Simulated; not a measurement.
Co (P6_3/mmc, No. 194): the input geometry of a calculation; the starting structure was generated, so it need not be a known form of this composition.

```yaml
crystal:
  lattice:
    - [2.46303, 0.00000, 0.00000]
    - [-1.23151, 2.13304, 0.00000]
    - [0.00000, 0.00000, 8.01752]
  atoms:
    - { symbol: Co, position: [0.00000, 0.00000, 0.00000] }
    - { symbol: Co, position: [0.00000, 0.00000, 0.50000] }
    - { symbol: Co, position: [0.33333, 0.66667, 0.25000] }
    - { symbol: Co, position: [0.66667, 0.33333, 0.75000] }
```

**What will a map of the projected electrostatic potential along [210] show? Computed as the sum of neutral-atom potentials (tabulated electron scattering factors, B = 0.3 Å²) projected along the beam and smoothed by 0.25 Å; brighter is more positive.**

The columns repeat on a rectangular net of 1.23 × 2.00 Å (plane group p2mm). All columns are alike (Co). The shortest distance between visible columns is 1.23 Å in projection. Along the beam the structure repeats every 4.27 Å (by the cell; the image doesn't show it).

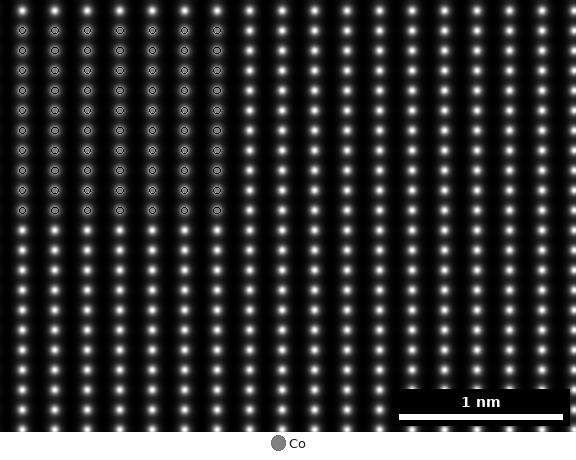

The simulated image, with the columns of the model marked in one corner.

**What mean inner potential do neutral atoms give for this crystal?**

About 31 V (the sum of the forward scattering factors over the cell volume; bonding usually lowers the true value).

The run behind this (4 atoms in its input) took 10 s of wall time on 2 threads (processor not recorded). The program was a development build.
